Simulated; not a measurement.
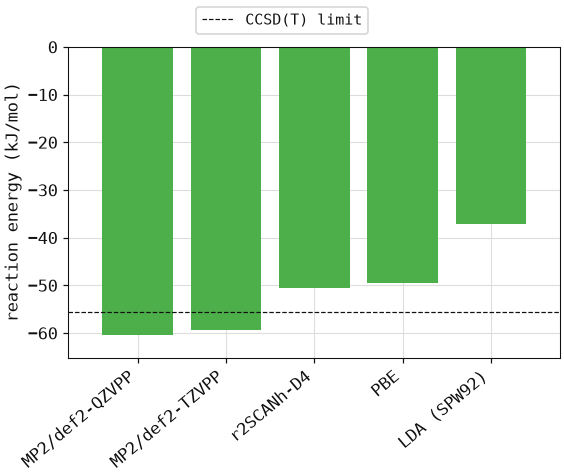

Electronic reaction energy of BGeH₃O ([BH]1[O][GeH2]1) + CH₆FNSi (NC(F)[SiH3]) → BGeNH₄O ([NH2][GeH]1[BH][O]1) + CH₅FSi (FC[SiH3]) (SMILES in brackets) at several levels (functionals in def2-TZVPP unless a basis is named), isolated molecules at PBE0-D4 triple-zeta geometries, minima by their frequencies, no zero-point or thermal terms. The line is frozen-core CCSD(T) at the basis limit (MP2 extrapolated from triple and quadruple zeta, plus CCSD(T) less MP2 in a smaller set). No dispersion term is added to PBE. The distance of MP2/def2-QZVPP and MP2/def2-TZVPP to the limit includes basis error.

What range do the values span, the line included?

From −60.4 kJ/mol (MP2/def2-QZVPP) to −37.2 kJ/mol (LDA (SPW92)).

Give the values.

```csv
level,kJ/mol,less CCSD(T) limit
MP2/def2-QZVPP,−60.4,−4.8
MP2/def2-TZVPP,−59.5,−3.9
r2SCANh-D4,−50.6,4.9
PBE,−49.6,6.0
LDA (SPW92),−37.2,18.4
CCSD(T) limit,−55.6,0.0
```

Known limits of this run: no scalar relativity up to krypton; outer-core shells are correlated without core-valence functions, which makes the correlated values less sure.
